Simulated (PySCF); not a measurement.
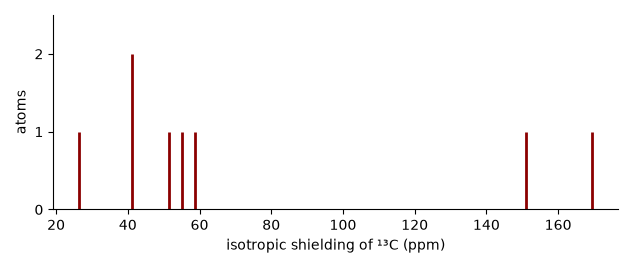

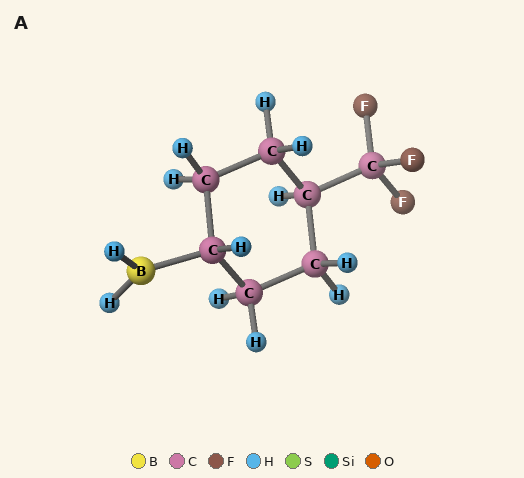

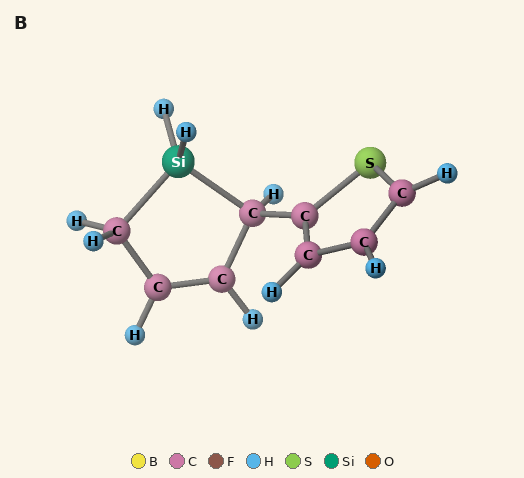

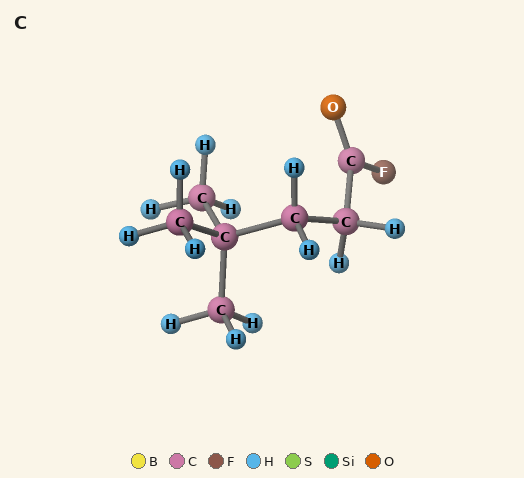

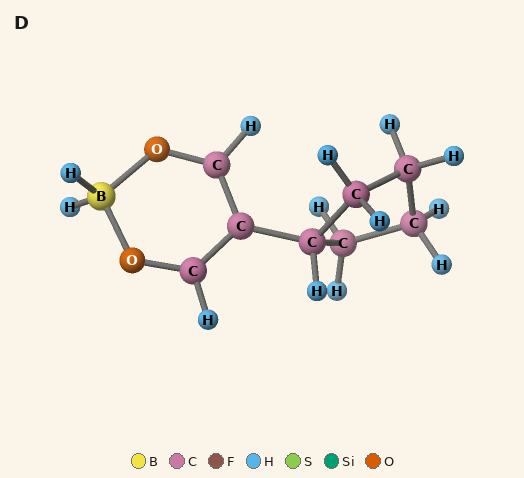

The sticks are computed shieldings of one of the molecules, for one fixed geometry (PBE0-D3(BJ)/def2-SVP) with near-equal lines merged to their mean. Low shielding means a high chemical shift. Method: GIAO PBE0/pcSseg-1 NMR shielding, non-relativistic, IEF-PCM chloroform (PySCF 2.14.0).

Match the spectrum to a structure.

Answer. B, `C1=C[C@H](c2cccs2)[SiH2]C1`. Its 8 C atoms give lines at 26.3, 41.1 (2 atoms), 51.6, 55.2, 58.7, 151.2, 169.5 ppm.

Run times: 4 timed runs behind this (PBE0/pcSseg-1 NMR shielding; inputs of 20 to 24 atoms) took 34 to 59 s of wall time each, on one thread of Arm Neoverse V1 or Arm Neoverse V2. The hosts were shared with other jobs.
